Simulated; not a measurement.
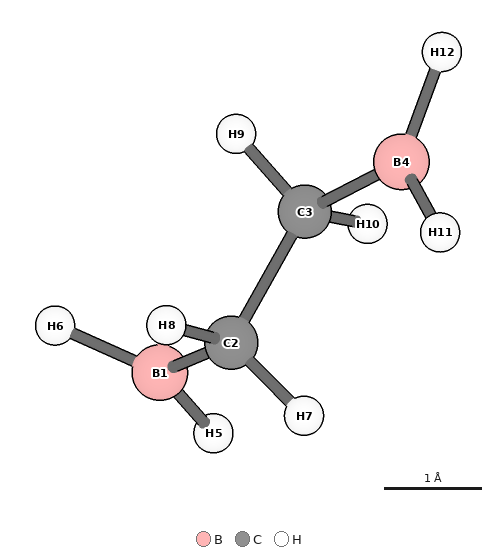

Fig. 1: The input geometry (ball-and-stick view, seen at a tilt; atoms are numbered from 1 in the order of the input).

# Molecular dynamics, with input and output: C₂H₈B₂ (part 1 of 4)

The run: molecular dynamics of C₂H₈B₂. Method and program: UKS revPBE-D4/6-31G.

It belongs to a series of runs on one base structure; here: dynamics from the start. Figures and captions count atoms from 1; the log counts them from 0 in places.

**Log**
```
Engine: dft, aarch64-unknown-linux-gnu
Functional definition: revPBE
  parameter kappa = 1.245
  parameter beta = 0.06672455060314922
  exchange = pbe_x(kappa = kappa, mu = beta*pi^2/3)
  correlation = pbe_c(beta = beta)
814 factors; integrals over basis functions are off by at most 2.3e-4 eV
mean field evaluation 1: about -3547.6924 eV, gradient 3.4e1 eV
mean field evaluation 2: about -3537.6980 eV, gradient 5.3e1 eV
mean field evaluation 4: about -3553.6911 eV, gradient 2.3e0 eV
mean field evaluation 8: about -3553.7130 eV, gradient 1.9e-2 eV
mean field -3553.71299487 eV, -130.5965437685 hartree, gradient 1.6e-5 eV, S^2 0.000000; 0 other end points of the search recorded, 0 dependent functions left out
the calculation of the forces begins
reference -3553.71303012 eV, -130.5965450636 hartree; 15, 15 occupied and 37, 37 virtual orbitals, 814 factors
md step     0: t =     0.00 fs  T =   700.0 K  F+E_penalty+E_count = -3554.34073654 eV  E_kin = 0.904820 eV  conserved = -3553.43591655 eV  (24 SCF iters)
these checks for a lower state are left out or cut short: starts, cluster_reference, orbital_swaps, neighbouring_geometries, increment
814 factors; integrals over basis functions are off by at most 2.3e-4 eV
mean field evaluation 16: about -3553.7159 eV, gradient 1.7e-3 eV
mean field -3553.70535020 eV, -130.5962628317 hartree, gradient 2.0e-5 eV, S^2 0.000000; 0 other end points of the search recorded, 0 dependent functions left out
the calculation of the forces begins
reference -3553.70538548 eV, -130.5962641284 hartree; 15, 15 occupied and 37, 37 virtual orbitals, 814 factors
md step     1: t =     0.25 fs  T =   693.8 K  F+E_penalty+E_count = -3554.33254978 eV  E_kin = 0.896756 eV  conserved = -3553.43579401 eV  (25 SCF iters, 3 dispersion substeps)
[... from here on the SCF iterations and repeated set-up lines of each step are left out, up to the last step ...]
md step     2: t =     0.50 fs  T =   676.2 K  F+E_penalty+E_count = -3554.30966221 eV  E_kin = 0.874027 eV  conserved = -3553.43563488 eV  (25 SCF iters, 3 dispersion substeps)
md step     3: t =     0.75 fs  T =   648.9 K  F+E_penalty+E_count = -3554.27428692 eV  E_kin = 0.838831 eV  conserved = -3553.43545649 eV  (26 SCF iters, 3 dispersion substeps)
md step     4: t =     1.00 fs  T =   614.1 K  F+E_penalty+E_count = -3554.22900662 eV  E_kin = 0.793737 eV  conserved = -3553.43527172 eV  (25 SCF iters, 3 dispersion substeps)
md step     5: t =     1.25 fs  T =   573.6 K  F+E_penalty+E_count = -3554.17656326 eV  E_kin = 0.741477 eV  conserved = -3553.43509045 eV  (25 SCF iters, 3 dispersion substeps)
md step     6: t =     1.50 fs  T =   529.8 K  F+E_penalty+E_count = -3554.11969437 eV  E_kin = 0.684782 eV  conserved = -3553.43491998 eV  (25 SCF iters, 3 dispersion substeps)
md step     7: t =     1.75 fs  T =   484.5 K  F+E_penalty+E_count = -3554.06100764 eV  E_kin = 0.626255 eV  conserved = -3553.43476567 eV  (23 SCF iters, 3 dispersion substeps)
md step     8: t =     2.00 fs  T =   439.6 K  F+E_penalty+E_count = -3554.00288523 eV  E_kin = 0.568275 eV  conserved = -3553.43463146 eV  (22 SCF iters, 3 dispersion substeps)
md step     9: t =     2.25 fs  T =   396.8 K  F+E_penalty+E_count = -3553.94741183 eV  E_kin = 0.512922 eV  conserved = -3553.43451992 eV  (23 SCF iters, 3 dispersion substeps)
md step    10: t =     2.50 fs  T =   357.4 K  F+E_penalty+E_count = -3553.89632504 eV  E_kin = 0.461933 eV  conserved = -3553.43443225 eV  (23 SCF iters, 3 dispersion substeps)
md step    11: t =     2.75 fs  T =   322.4 K  F+E_penalty+E_count = -3553.85098873 eV  E_kin = 0.416673 eV  conserved = -3553.43436864 eV  (23 SCF iters, 3 dispersion substeps)
md step    12: t =     3.00 fs  T =   292.5 K  F+E_penalty+E_count = -3553.81238883 eV  E_kin = 0.378128 eV  conserved = -3553.43432791 eV  (22 SCF iters, 3 dispersion substeps)
md step    13: t =     3.25 fs  T =   268.4 K  F+E_penalty+E_count = -3553.78115133 eV  E_kin = 0.346926 eV  conserved = -3553.43430807 eV  (22 SCF iters, 3 dispersion substeps)
md step    14: t =     3.50 fs  T =   250.2 K  F+E_penalty+E_count = -3553.75757689 eV  E_kin = 0.323370 eV  conserved = -3553.43430637 eV  (21 SCF iters, 3 dispersion substeps)
md step    15: t =     3.75 fs  T =   237.9 K  F+E_penalty+E_count = -3553.74168587 eV  E_kin = 0.307483 eV  conserved = -3553.43431996 eV  (21 SCF iters, 3 dispersion substeps)
md step    16: t =     4.00 fs  T =   231.4 K  F+E_penalty+E_count = -3553.73326452 eV  E_kin = 0.299056 eV  conserved = -3553.43434615 eV  (21 SCF iters, 3 dispersion substeps)
md step    17: t =     4.25 fs  T =   230.3 K  F+E_penalty+E_count = -3553.73190561 eV  E_kin = 0.297682 eV  conserved = -3553.43438301 eV  (22 SCF iters, 3 dispersion substeps)
md step    18: t =     4.50 fs  T =   234.3 K  F+E_penalty+E_count = -3553.73703696 eV  E_kin = 0.302792 eV  conserved = -3553.43442948 eV  (23 SCF iters, 3 dispersion substeps)
md step    19: t =     4.75 fs  T =   242.7 K  F+E_penalty+E_count = -3553.74793611 eV  E_kin = 0.313664 eV  conserved = -3553.43448544 eV  (23 SCF iters, 3 dispersion substeps)
md step    20: t =     5.00 fs  T =   254.9 K  F+E_penalty+E_count = -3553.76373123 eV  E_kin = 0.329425 eV  conserved = -3553.43455161 eV  (26 SCF iters, 3 dispersion substeps)
md step    21: t =     5.25 fs  T =   270.0 K  F+E_penalty+E_count = -3553.78339122 eV  E_kin = 0.349043 eV  conserved = -3553.43462930 eV  (22 SCF iters, 3 dispersion substeps)
md step    22: t =     5.50 fs  T =   287.3 K  F+E_penalty+E_count = -3553.80570961 eV  E_kin = 0.371312 eV  conserved = -3553.43472042 eV  (23 SCF iters, 3 dispersion substeps)
md step    23: t =     5.75 fs  T =   305.5 K  F+E_penalty+E_count = -3553.82928651 eV  E_kin = 0.394830 eV  conserved = -3553.43482615 eV  (25 SCF iters, 3 dispersion substeps)
md step    24: t =     6.00 fs  T =   323.4 K  F+E_penalty+E_count = -3553.85251836 eV  E_kin = 0.417994 eV  conserved = -3553.43494727 eV  (26 SCF iters, 3 dispersion substeps)
md step    25: t =     6.25 fs  T =   339.6 K  F+E_penalty+E_count = -3553.87360159 eV  E_kin = 0.439001 eV  conserved = -3553.43508235 eV  (25 SCF iters, 3 dispersion substeps)
md step    26: t =     6.50 fs  T =   352.7 K  F+E_penalty+E_count = -3553.89056608 eV  E_kin = 0.455884 eV  conserved = -3553.43522756 eV  (25 SCF iters, 3 dispersion substeps)
md step    27: t =     6.75 fs  T =   361.0 K  F+E_penalty+E_count = -3553.90135008 eV  E_kin = 0.466590 eV  conserved = -3553.43537455 eV  (25 SCF iters, 3 dispersion substeps)
md step    28: t =     7.00 fs  T =   362.9 K  F+E_penalty+E_count = -3553.90393673 eV  E_kin = 0.469113 eV  conserved = -3553.43551030 eV  (26 SCF iters, 3 dispersion substeps)
md step    29: t =     7.25 fs  T =   357.2 K  F+E_penalty+E_count = -3553.89656316 eV  E_kin = 0.461709 eV  conserved = -3553.43561637 eV  (25 SCF iters, 3 dispersion substeps)
md step    30: t =     7.50 fs  T =   342.9 K  F+E_penalty+E_count = -3553.87800775 eV  E_kin = 0.443176 eV  conserved = -3553.43566928 eV  (26 SCF iters, 3 dispersion substeps)
md step    31: t =     7.75 fs  T =   319.7 K  F+E_penalty+E_count = -3553.84794078 eV  E_kin = 0.413209 eV  conserved = -3553.43564376 eV  (25 SCF iters, 3 dispersion substeps)
md step    32: t =     8.00 fs  T =   288.4 K  F+E_penalty+E_count = -3553.80728946 eV  E_kin = 0.372753 eV  conserved = -3553.43551888 eV  (26 SCF iters, 3 dispersion substeps)
md step    33: t =     8.25 fs  T =   250.9 K  F+E_penalty+E_count = -3553.75852818 eV  E_kin = 0.324291 eV  conserved = -3553.43528548 eV  (25 SCF iters, 3 dispersion substeps)
md step    34: t =     8.50 fs  T =   210.4 K  F+E_penalty+E_count = -3553.70577457 eV  E_kin = 0.271926 eV  conserved = -3553.43495547 eV  (25 SCF iters, 3 dispersion substeps)
md step    35: t =     8.75 fs  T =   171.1 K  F+E_penalty+E_count = -3553.65456166 eV  E_kin = 0.221151 eV  conserved = -3553.43456787 eV  (26 SCF iters, 3 dispersion substeps)
md step    36: t =     9.00 fs  T =   137.9 K  F+E_penalty+E_count = -3553.61120586 eV  E_kin = 0.178219 eV  conserved = -3553.43418693 eV  (22 SCF iters, 3 dispersion substeps)
md step    37: t =     9.25 fs  T =   115.4 K  F+E_penalty+E_count = -3553.58180796 eV  E_kin = 0.149155 eV  conserved = -3553.43388944 eV  (22 SCF iters, 3 dispersion substeps)
md step    38: t =     9.50 fs  T =   107.2 K  F+E_penalty+E_count = -3553.57108347 eV  E_kin = 0.138611 eV  conserved = -3553.43374299 eV  (22 SCF iters, 3 dispersion substeps)
md step    39: t =     9.75 fs  T =   115.2 K  F+E_penalty+E_count = -3553.58134417 eV  E_kin = 0.148867 eV  conserved = -3553.43378351 eV  (21 SCF iters, 3 dispersion substeps)
md step    40: t =    10.00 fs  T =   138.7 K  F+E_penalty+E_count = -3553.61196104 eV  E_kin = 0.179307 eV  conserved = -3553.43400205 eV  (21 SCF iters, 3 dispersion substeps)
md step    41: t =    10.25 fs  T =   175.3 K  F+E_penalty+E_count = -3553.65949747 eV  E_kin = 0.226551 eV  conserved = -3553.43434829 eV  (22 SCF iters, 3 dispersion substeps)
md step    42: t =    10.50 fs  T =   220.6 K  F+E_penalty+E_count = -3553.71846396 eV  E_kin = 0.285188 eV  conserved = -3553.43474842 eV  (25 SCF iters, 3 dispersion substeps)
md step    43: t =    10.75 fs  T =   269.9 K  F+E_penalty+E_count = -3553.78243480 eV  E_kin = 0.348869 eV  conserved = -3553.43512820 eV  (26 SCF iters, 3 dispersion substeps)
md step    44: t =    11.00 fs  T =   318.3 K  F+E_penalty+E_count = -3553.84518478 eV  E_kin = 0.411427 eV  conserved = -3553.43543206 eV  (25 SCF iters, 3 dispersion substeps)
md step    45: t =    11.25 fs  T =   361.9 K  F+E_penalty+E_count = -3553.90156369 eV  E_kin = 0.467738 eV  conserved = -3553.43563104 eV  (25 SCF iters, 3 dispersion substeps)
md step    46: t =    11.50 fs  T =   397.8 K  F+E_penalty+E_count = -3553.94797745 eV  E_kin = 0.514211 eV  conserved = -3553.43572164 eV  (25 SCF iters, 3 dispersion substeps)
md step    47: t =    11.75 fs  T =   424.6 K  F+E_penalty+E_count = -3553.98248816 eV  E_kin = 0.548890 eV  conserved = -3553.43571780 eV  (25 SCF iters, 3 dispersion substeps)
md step    48: t =    12.00 fs  T =   442.0 K  F+E_penalty+E_count = -3554.00463858 eV  E_kin = 0.571293 eV  conserved = -3553.43564263 eV  (25 SCF iters, 3 dispersion substeps)
md step    49: t =    12.25 fs  T =   450.3 K  F+E_penalty+E_count = -3554.01512489 eV  E_kin = 0.582085 eV  conserved = -3553.43552150 eV  (25 SCF iters, 3 dispersion substeps)
md step    50: t =    12.50 fs  T =   450.8 K  F+E_penalty+E_count = -3554.01542332 eV  E_kin = 0.582716 eV  conserved = -3553.43537739 eV  (26 SCF iters, 3 dispersion substeps)
md step    51: t =    12.75 fs  T =   444.9 K  F+E_penalty+E_count = -3554.00744212 eV  E_kin = 0.575075 eV  conserved = -3553.43522851 eV  (25 SCF iters, 3 dispersion substeps)
md step    52: t =    13.00 fs  T =   434.2 K  F+E_penalty+E_count = -3553.99323652 eV  E_kin = 0.561199 eV  conserved = -3553.43508801 eV  (25 SCF iters, 3 dispersion substeps)
md step    53: t =    13.25 fs  T =   420.1 K  F+E_penalty+E_count = -3553.97479809 eV  E_kin = 0.543072 eV  conserved = -3553.43496421 eV  (25 SCF iters, 3 dispersion substeps)
md step    54: t =    13.50 fs  T =   404.2 K  F+E_penalty+E_count = -3553.95391559 eV  E_kin = 0.522476 eV  conserved = -3553.43486110 eV  (25 SCF iters, 3 dispersion substeps)
md step    55: t =    13.75 fs  T =   387.5 K  F+E_penalty+E_count = -3553.93209932 eV  E_kin = 0.500920 eV  conserved = -3553.43477976 eV  (26 SCF iters, 3 dispersion substeps)
md step    56: t =    14.00 fs  T =   371.0 K  F+E_penalty+E_count = -3553.91055524 eV  E_kin = 0.479611 eV  conserved = -3553.43471827 eV  (22 SCF iters, 3 dispersion substeps)
md step    57: t =    14.25 fs  T =   355.5 K  F+E_penalty+E_count = -3553.89019968 eV  E_kin = 0.459470 eV  conserved = -3553.43467324 eV  (22 SCF iters, 3 dispersion substeps)
md step    58: t =    14.50 fs  T =   341.3 K  F+E_penalty+E_count = -3553.87170050 eV  E_kin = 0.441169 eV  conserved = -3553.43464086 eV  (22 SCF iters, 3 dispersion substeps)
md step    59: t =    14.75 fs  T =   328.9 K  F+E_penalty+E_count = -3553.85553256 eV  E_kin = 0.425187 eV  conserved = -3553.43461675 eV  (23 SCF iters, 3 dispersion substeps)
md step    60: t =    15.00 fs  T =   318.6 K  F+E_penalty+E_count = -3553.84204006 eV  E_kin = 0.411873 eV  conserved = -3553.43459730 eV  (23 SCF iters, 3 dispersion substeps)
md step    61: t =    15.25 fs  T =   310.6 K  F+E_penalty+E_count = -3553.83149405 eV  E_kin = 0.401502 eV  conserved = -3553.43457967 eV  (23 SCF iters, 3 dispersion substeps)
md step    62: t =    15.50 fs  T =   305.1 K  F+E_penalty+E_count = -3553.82413946 eV  E_kin = 0.394322 eV  conserved = -3553.43456223 eV  (23 SCF iters, 3 dispersion substeps)
md step    63: t =    15.75 fs  T =   302.2 K  F+E_penalty+E_count = -3553.82022508 eV  E_kin = 0.390583 eV  conserved = -3553.43454449 eV  (26 SCF iters, 3 dispersion substeps)
md step    64: t =    16.00 fs  T =   302.1 K  F+E_penalty+E_count = -3553.82001417 eV  E_kin = 0.390549 eV  conserved = -3553.43452727 eV  (23 SCF iters, 3 dispersion substeps)
md step    65: t =    16.25 fs  T =   305.2 K  F+E_penalty+E_count = -3553.82377444 eV  E_kin = 0.394488 eV  conserved = -3553.43451227 eV  (22 SCF iters, 3 dispersion substeps)
md step    66: t =    16.50 fs  T =   311.5 K  F+E_penalty+E_count = -3553.83175030 eV  E_kin = 0.402643 eV  conserved = -3553.43450218 eV  (22 SCF iters, 3 dispersion substeps)
md step    67: t =    16.75 fs  T =   321.2 K  F+E_penalty+E_count = -3553.84411986 eV  E_kin = 0.415191 eV  conserved = -3553.43449999 eV  (23 SCF iters, 3 dispersion substeps)
md step    68: t =    17.00 fs  T =   334.4 K  F+E_penalty+E_count = -3553.86094296 eV  E_kin = 0.432190 eV  conserved = -3553.43450913 eV  (23 SCF iters, 3 dispersion substeps)
md step    69: t =    17.25 fs  T =   350.9 K  F+E_penalty+E_count = -3553.88210428 eV  E_kin = 0.453524 eV  conserved = -3553.43453312 eV  (23 SCF iters, 3 dispersion substeps)
md step    70: t =    17.50 fs  T =   370.5 K  F+E_penalty+E_count = -3553.90725752 eV  E_kin = 0.478845 eV  conserved = -3553.43457538 eV  (23 SCF iters, 3 dispersion substeps)
md step    71: t =    17.75 fs  T =   392.6 K  F+E_penalty+E_count = -3553.93577483 eV  E_kin = 0.507524 eV  conserved = -3553.43463883 eV  (23 SCF iters, 3 dispersion substeps)
md step    72: t =    18.00 fs  T =   416.7 K  F+E_penalty+E_count = -3553.96670674 eV  E_kin = 0.538611 eV  conserved = -3553.43472575 eV  (22 SCF iters, 3 dispersion substeps)
md step    73: t =    18.25 fs  T =   441.6 K  F+E_penalty+E_count = -3553.99875678 eV  E_kin = 0.570809 eV  conserved = -3553.43483700 eV  (24 SCF iters, 3 dispersion substeps)
md step    74: t =    18.50 fs  T =   466.1 K  F+E_penalty+E_count = -3554.03027858 eV  E_kin = 0.602474 eV  conserved = -3553.43497145 eV  (26 SCF iters, 3 dispersion substeps)
md step    75: t =    18.75 fs  T =   488.7 K  F+E_penalty+E_count = -3554.05930500 eV  E_kin = 0.631641 eV  conserved = -3553.43512508 eV  (25 SCF iters, 3 dispersion substeps)
md step    76: t =    19.00 fs  T =   507.6 K  F+E_penalty+E_count = -3554.08362208 eV  E_kin = 0.656103 eV  conserved = -3553.43528999 eV  (26 SCF iters, 3 dispersion substeps)
md step    77: t =    19.25 fs  T =   521.1 K  F+E_penalty+E_count = -3554.10090254 eV  E_kin = 0.673542 eV  conserved = -3553.43545326 eV  (26 SCF iters, 3 dispersion substeps)
md step    78: t =    19.50 fs  T =   527.4 K  F+E_penalty+E_count = -3554.10891276 eV  E_kin = 0.681740 eV  conserved = -3553.43559674 eV  (25 SCF iters, 3 dispersion substeps)
md step    79: t =    19.75 fs  T =   525.2 K  F+E_penalty+E_count = -3554.10579830 eV  E_kin = 0.678859 eV  conserved = -3553.43569695 eV  (25 SCF iters, 3 dispersion substeps)
md step    80: t =    20.00 fs  T =   513.5 K  F+E_penalty+E_count = -3554.09043814 eV  E_kin = 0.663800 eV  conserved = -3553.43572805 eV  (26 SCF iters, 3 dispersion substeps)
md step    81: t =    20.25 fs  T =   492.5 K  F+E_penalty+E_count = -3554.06282422 eV  E_kin = 0.636571 eV  conserved = -3553.43566700 eV  (25 SCF iters, 3 dispersion substeps)
md step    82: t =    20.50 fs  T =   463.1 K  F+E_penalty+E_count = -3554.02438789 eV  E_kin = 0.598611 eV  conserved = -3553.43550069 eV  (25 SCF iters, 3 dispersion substeps)
md step    83: t =    20.75 fs  T =   427.8 K  F+E_penalty+E_count = -3553.97816314 eV  E_kin = 0.552944 eV  conserved = -3553.43523448 eV  (25 SCF iters, 3 dispersion substeps)
md step    84: t =    21.00 fs  T =   390.0 K  F+E_penalty+E_count = -3553.92866457 eV  E_kin = 0.504052 eV  conserved = -3553.43489871 eV  (26 SCF iters, 3 dispersion substeps)
md step    85: t =    21.25 fs  T =   353.8 K  F+E_penalty+E_count = -3553.88139207 eV  E_kin = 0.457379 eV  conserved = -3553.43454824 eV  (25 SCF iters, 3 dispersion substeps)
md step    86: t =    21.50 fs  T =   323.8 K  F+E_penalty+E_count = -3553.84197509 eV  E_kin = 0.418487 eV  conserved = -3553.43425266 eV  (23 SCF iters, 3 dispersion substeps)
md step    87: t =    21.75 fs  T =   303.3 K  F+E_penalty+E_count = -3553.81511238 eV  E_kin = 0.392015 eV  conserved = -3553.43407687 eV  (22 SCF iters, 3 dispersion substeps)
md step    88: t =    22.00 fs  T =   294.5 K  F+E_penalty+E_count = -3553.80359244 eV  E_kin = 0.380719 eV  conserved = -3553.43406016 eV  (22 SCF iters, 3 dispersion substeps)
md step    89: t =    22.25 fs  T =   297.8 K  F+E_penalty+E_count = -3553.80770574 eV  E_kin = 0.384900 eV  conserved = -3553.43420164 eV  (23 SCF iters, 3 dispersion substeps)
md step    90: t =    22.50 fs  T =   311.3 K  F+E_penalty+E_count = -3553.82525420 eV  E_kin = 0.402407 eV  conserved = -3553.43446147 eV  (23 SCF iters, 3 dispersion substeps)
md step    91: t =    22.75 fs  T =   332.1 K  F+E_penalty+E_count = -3553.85214703 eV  E_kin = 0.429219 eV  conserved = -3553.43477503 eV  (22 SCF iters, 3 dispersion substeps)
md step    92: t =    23.00 fs  T =   356.2 K  F+E_penalty+E_count = -3553.88337043 eV  E_kin = 0.460395 eV  conserved = -3553.43507500 eV  (24 SCF iters, 3 dispersion substeps)
md step    93: t =    23.25 fs  T =   379.9 K  F+E_penalty+E_count = -3553.91401270 eV  E_kin = 0.491075 eV  conserved = -3553.43530995 eV  (24 SCF iters, 3 dispersion substeps)
md step    94: t =    23.50 fs  T =   400.2 K  F+E_penalty+E_count = -3553.94006674 eV  E_kin = 0.517277 eV  conserved = -3553.43545351 eV  (25 SCF iters, 3 dispersion substeps)
md step    95: t =    23.75 fs  T =   414.9 K  F+E_penalty+E_count = -3553.95886416 eV  E_kin = 0.536333 eV  conserved = -3553.43550410 eV  (24 SCF iters, 3 dispersion substeps)
md step    96: t =    24.00 fs  T =   423.1 K  F+E_penalty+E_count = -3553.96914024 eV  E_kin = 0.546955 eV  conserved = -3553.43547752 eV  (25 SCF iters, 3 dispersion substeps)
md step    97: t =    24.25 fs  T =   424.8 K  F+E_penalty+E_count = -3553.97082869 eV  E_kin = 0.549050 eV  conserved = -3553.43539815 eV  (25 SCF iters, 3 dispersion substeps)
```

Time and hardware: the revPBE-D4/6-31G dynamics run behind this (12 atoms in its input) took 14 min of wall time on one thread of Arm Neoverse N1, with a peak memory of 0.13 GiB. Command: `dft run input.yaml --threads 1 --pin off --max-ram 2048MiB --backend cpu --events-out ev --progress --plain --runs-dir out`. The host was shared, so the time is rough. The program was a development build.
